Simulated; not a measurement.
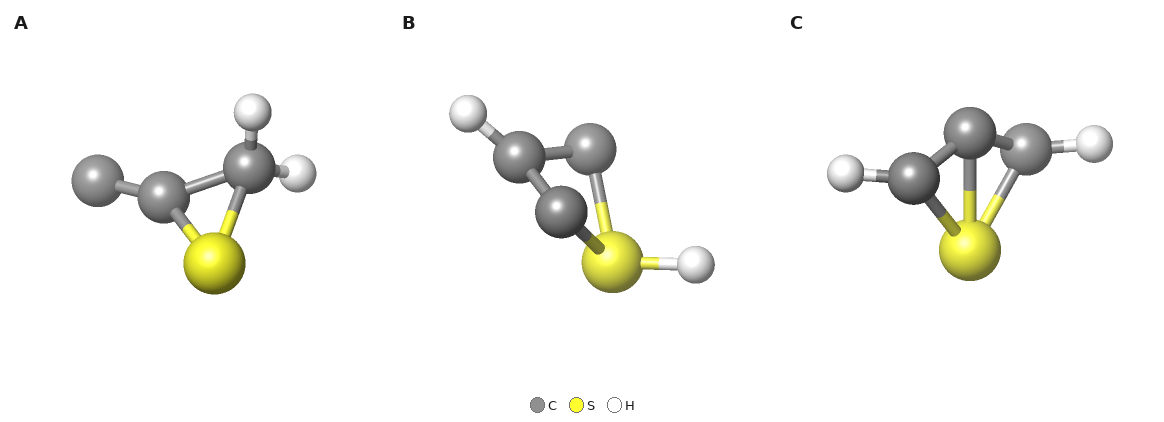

3 stationary structures of one formula. Geometries: PBE0-D4/def2-TZVP. Electronic energies: PBE0-D4/def2-TZVPP, without zero-point energy. No frequency run is at hand to confirm each as a minimum.

**Which is lowest in energy, and by how much?**

A is lowest (Cs); C lies 0.381 eV above it, B lies 1.451 eV above it (Cs).

Time and hardware: 3 timed runs behind this (PBE0-D4/def2-TZVPP; inputs of 6 atoms) needed 2 to 2.3 s of wall time each, on 2 threads of Arm Neoverse V2. The hosts were shared with other jobs. The program was a development build.
